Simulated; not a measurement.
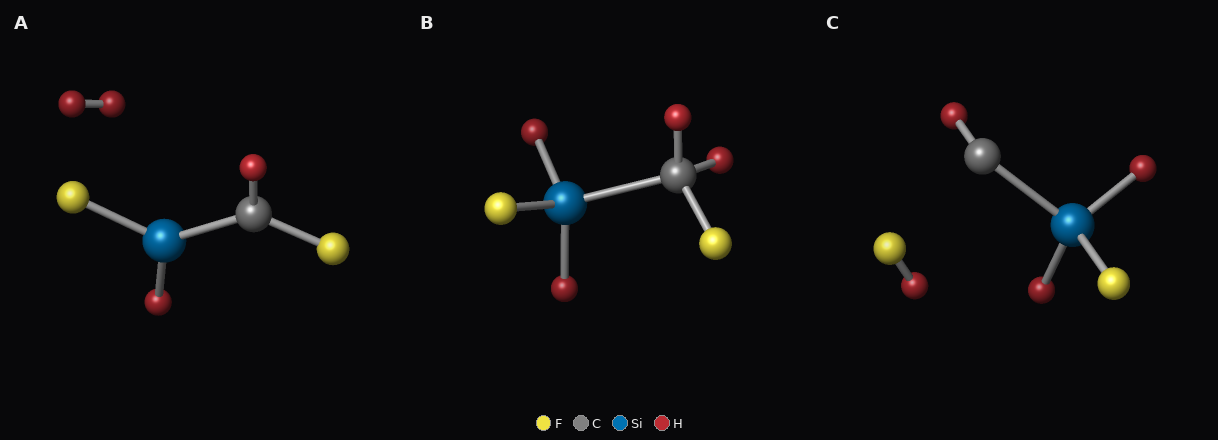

3 stationary structures of one formula. Geometries: PBE0-D4/def2-TZVP. Electronic energies: RHF-CCSD(T) (frozen core)/def2-TZVPP, without zero-point energy. No frequency run is at hand to confirm each as a minimum. Each is one conformer, not always the lowest.

**Which is lowest in energy, and by how much?**

B is lowest (C1); A lies 65.4 kcal/mol above it (C1), C lies 90.5 kcal/mol above it (C1).

Time and hardware: 3 timed runs behind this (CCSD(T)/def2-TZVPP; inputs of 8 atoms) took 2 to 2.2 min of wall time each, on 2 threads of Arm Neoverse N1. The hosts were shared, so the times are rough. The program was a development build.
